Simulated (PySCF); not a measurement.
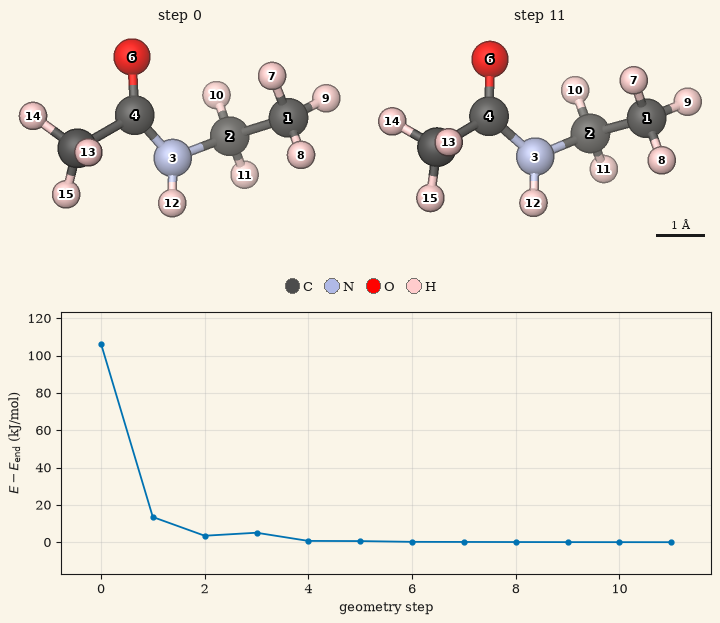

First and last geometry of a relaxation of C$_{4}$H$_{9}$NO, with the history of the run. A ball-and-stick model, seen from a free direction.

The start comes from MMFF94s. Its atoms were then displaced at random by about 0.03 Å.

All numbers below come from PBE0-D3(BJ)/def2-SVP geometry optimisation, gas phase in PySCF 2.14.0, density-fitted response routines. 

**Read the history and describe the run.**

It converged. After 11 geometry steps the energy has fallen by 106.4 kJ/mol. An H atom moves most after the best rigid fit: 0.21 Å. By element the largest moves are H 0.21 Å, C 0.12 Å, O 0.12 Å, N 0.07 Å. Some distances before and after: C–C 1.614 → 1.513 Å, C–H 1.003 → 1.102 Å, C–N 1.271 → 1.362 Å, C–C 1.595 → 1.521 Å. Among the angles between lasting bonds that change: N–C–O 134.2° → 122.5°, C–N–H 128.2° → 118.9°, H–C–H 114.9° → 107.9°.

The PBE0-D3(BJ)/def2-SVP geometry optimisation behind this (15 atoms in its input) took 65 s of wall time on one thread of Arm Neoverse V2, with a peak memory of 0.53 GiB. The host was shared, so the time is rough.
